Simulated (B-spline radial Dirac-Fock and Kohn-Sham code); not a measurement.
Neutral fermium ([Rn] 5f12 7s2). The calculation used independent-particle rates on relativistic LDA orbitals of the hole state (multipoles to L = 3), energies from Dirac–Fock ΔSCF (a B-spline radial code). Widths ruled by Coster–Kronig decay come out up to twice the measured ones in this model.

Predict the main features of the following plot. X-ray emission lines that fill an M2 (3p1/2) hole, broadened by a Gaussian of 130 eV full width, as by a silicon detector, on a logarithmic intensity axis. Multiplet splitting by the open shell is left out.

The strongest line is M2-N4 at 5.7137 keV with 45.4 % of the photons, then M2-M4 at 2.0306 keV (26 %), M2-O4 at 6.6309 keV (13 %), M2-N1 at 4.8265 keV (10 %), M2-O1 at 6.3280 keV (2.9 %). The hole has a width of 16.8 eV and a fluorescence yield of 0.0122.

The computed plot:

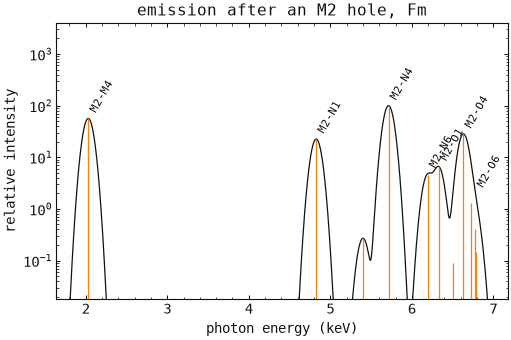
